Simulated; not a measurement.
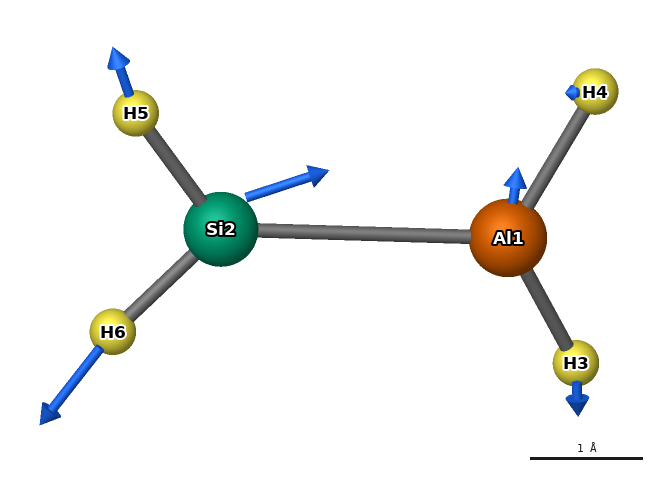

Arrows show the forces on the atoms, 0.3 Å of arrow for 1 eV/Å; forces under a tenth of the largest aren't drawn. The species has charge +1 and is a spin singlet. Level of theory: PBE0-D4/def2-TZVPP.

**On which atom is the force largest, and how large is it?**

On H6: 3.05 eV/Å.

**Along which bond is the force strongest?**

Si2–H6, now 1.360 Å: the forces push its atoms apart, so a first step downhill lengthens it.

List the force components in the frame of the picture (x right, y up, z towards the viewer), in eV/Å.

```json
{"atom": "Al1", "Fx": "0.16", "Fy": "1.10", "Fz": "0.15"}
{"atom": "Si2", "Fx": "2.51", "Fy": "0.83", "Fz": "0.10"}
{"atom": "H3", "Fx": "0.04", "Fy": "−1.03", "Fz": "−0.43"}
{"atom": "H4", "Fx": "−0.38", "Fy": "−0.02", "Fz": "0.24"}
{"atom": "H5", "Fx": "−0.51", "Fy": "1.46", "Fz": "0.64"}
{"atom": "H6", "Fx": "−1.83", "Fy": "−2.33", "Fz": "−0.71"}
```

The PBE0-D4/def2-TZVPP run behind this (6 atoms in its input) took 0.65 s of wall time on 4 threads (processor not recorded). The program was a development build.
